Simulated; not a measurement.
## Two runs on C₃H₈OSi

System: C₃H₈OSi.
Method of run A: RKS PBE0-D4/def2-TZVPP.

The geometry comes from this level: PBE0-D4/def2-TZVP. Text and figures count atoms from 1; the logs count them from 0 in places.

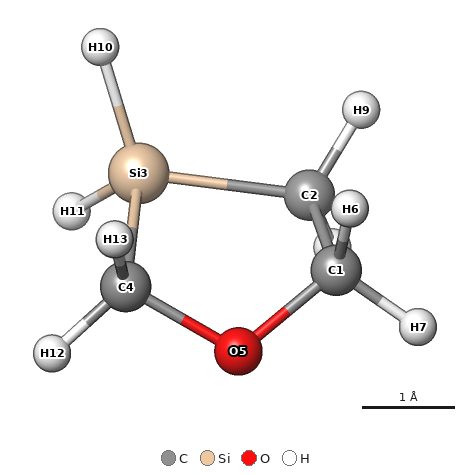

The structure (ball-and-stick view, seen at an oblique angle; atoms are numbered from 1 in the order of the input). Bond lengths as drawn: C–C 1.53 Å, C–H 1.09 to 1.10 Å, C–O 1.41 to 1.42 Å, C–Si 1.89 to 1.90 Å and H–Si 1.49 Å.

### The input, run A
```yaml
crystal:
  periodic: [false, false, false]
  atoms:
    - {symbol: C, position_ang: [-1.055564, 0.828679, -0.142397]}
    - {symbol: C, position_ang: [-0.677433, -0.033318, 1.066614]}
    - {symbol: Si, position_ang: [0.957475, -0.786625, 0.504832]}
    - {symbol: C, position_ang: [0.733131, -0.143263, -1.272663]}
    - {symbol: O, position_ang: [-0.646355, 0.196594, -1.339046]}
    - {symbol: H, position_ang: [-0.578426, 1.817573, -0.059018]}
    - {symbol: H, position_ang: [-2.132831, 0.980702, -0.230999]}
    - {symbol: H, position_ang: [-1.420125, -0.818445, 1.226536]}
    - {symbol: H, position_ang: [-0.603057, 0.555253, 1.982397]}
    - {symbol: H, position_ang: [2.156290, -0.232495, 1.191700]}
    - {symbol: H, position_ang: [0.994824, -2.269375, 0.609332]}
    - {symbol: H, position_ang: [0.932915, -0.871139, -2.059843]}
    - {symbol: H, position_ang: [1.359555, 0.741156, -1.462746]}
basis:
  gaussian: {orbitals: def2-TZVPP}
hamiltonian: {xc: pbe0, dispersion: d4}
output: {orbitals: {seedname: orbitals}}
```

Hardware: 4 CPU threads, shared host.

### Output (run A)
```
Functional definition: PBE0
  parameter a = 0.25
  parameter kappa = 0.804
  parameter beta = 0.06672455060314922
  exchange = (1 - a)*pbe_x(kappa = kappa, mu = beta*pi^2/3) + a*exact_x
  correlation = pbe_c(beta = beta)
1454 factors; their error is unknown
mean field evaluation 1: about -13150.4812 eV, gradient 6.0e1 eV
mean field evaluation 2: about -13143.5552 eV, gradient 7.9e1 eV
mean field evaluation 4: about -13158.5340 eV, gradient 5.6e0 eV
mean field evaluation 8: about -13158.5852 eV, gradient 7.0e-2 eV
mean field evaluation 16: about -13158.5918 eV, gradient 4.5e-5 eV
mean field -13158.59175297 eV, -483.5693277077 hartree, gradient 4.5e-5 eV, S^2 0.000000; 0 other end points of the search recorded, 0 dependent functions left out
reference -13158.59178697 eV, -483.5693289574 hartree; 24, 24 occupied and 254, 254 virtual orbitals, 1454 factors
Total energy: -13158.82848621 eV, -483.5780274939 hartree
```

The input of run B differs as follows (lines with − go, lines with + come):
```diff
-  gaussian: {orbitals: def2-TZVPP}
+  gaussian: {orbitals: "def2-QZVPP.json"}
```

Predict how the results change.

The total energy of run B is 13.0 kcal/mol lower, which measures the change of settings and not a stability. The LUMO goes from 0.56 to 0.35 eV. The basis functions go from 278 to 538.

### Output (run B)
```
Functional definition: PBE0
  parameter a = 0.25
  parameter kappa = 0.804
  parameter beta = 0.06672455060314922
  exchange = (1 - a)*pbe_x(kappa = kappa, mu = beta*pi^2/3) + a*exact_x
  correlation = pbe_c(beta = beta)
1580 factors; their error is unknown
mean field evaluation 1: about -13150.0183 eV, gradient 6.4e1 eV
mean field evaluation 2: about -13141.3196 eV, gradient 8.6e1 eV
mean field evaluation 4: about -13159.0845 eV, gradient 6.5e0 eV
mean field evaluation 8: about -13159.1533 eV, gradient 8.9e-2 eV
mean field evaluation 16: about -13159.1558 eV, gradient 5.4e-5 eV
mean field -13159.15584831 eV, -483.5900578292 hartree, gradient 5.4e-5 eV, S^2 0.000000; 0 other end points of the search recorded, 0 dependent functions left out
reference -13159.15589211 eV, -483.5900594386 hartree; 24, 24 occupied and 514, 514 virtual orbitals, 1580 factors
Total energy: -13159.39259134 eV, -483.5987579752 hartree
```

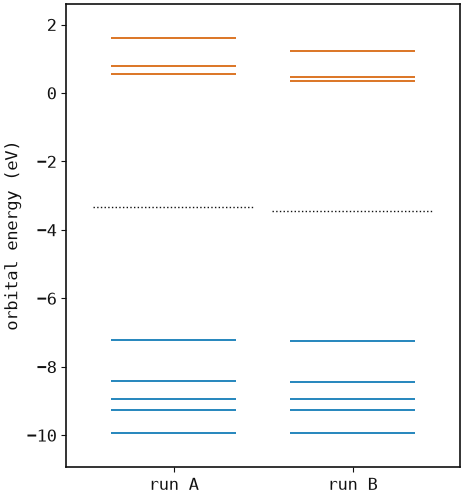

The five highest filled and three lowest empty orbital energies of the two runs; the dotted lines part filled from empty levels. The HOMO–LUMO gap is 7.78 eV in run A and 7.60 eV in run B.

### The two runs side by side

| quantity | run A | run B |
| --- | --- | --- |
| outcome | converged | converged |
| total energy (hartree) | −483.578027 | −483.598758 |
| HOMO (eV) | −7.22 | −7.25 |
| LUMO (eV) | 0.56 | 0.35 |
| basis functions | 278 | 538 |
| wall time (shared host) | 2.8 s | 8 s |
